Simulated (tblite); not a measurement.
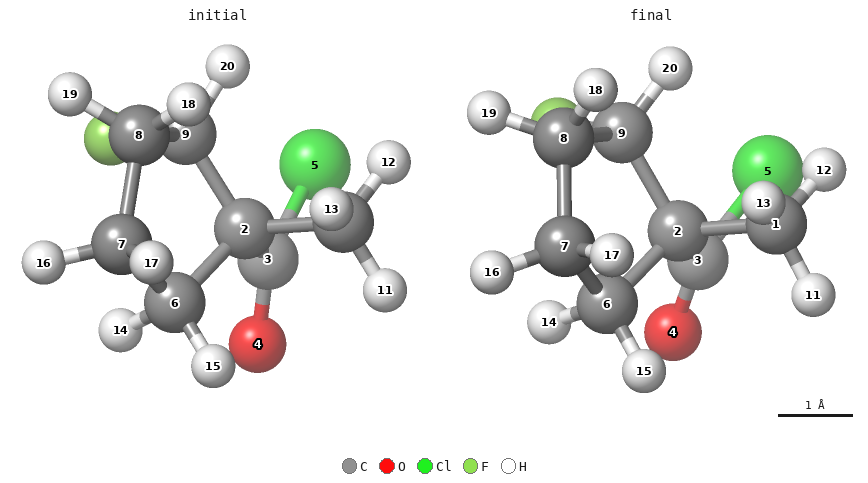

The structure of C₇H₁₀ClFO before (left) and after (right) a relaxation, at one scale.

The picture is a ball-and-stick view, seen from a free direction.

The calculation used GFN2-xTB geometry optimisation, gas phase (tblite). 

What changed between the two?

Answer. The largest move after the best rigid fit is that of an H atom, 0.42 Å. By element the largest moves are H 0.42 Å, O 0.33 Å, Cl 0.31 Å, F 0.28 Å, C 0.16 Å. Near-neighbour distances that change, for instance: C–O 1.224 → 1.183 Å, C–C 1.514 → 1.543 Å, C–C 1.533 → 1.506 Å, C–H 1.113 → 1.086 Å. Bond angles that change, for instance: C–C–O 121.5° → 127.7°, O–C–Cl 124.5° → 119.6°, C–C–H 112.3° → 108.3°. Groups turn about C–C by about 20°. The energy falls by 0.214 eV in 100 geometry steps. The run took 0.7 s on 1 thread of Arm Neoverse V2, with other jobs on the host.
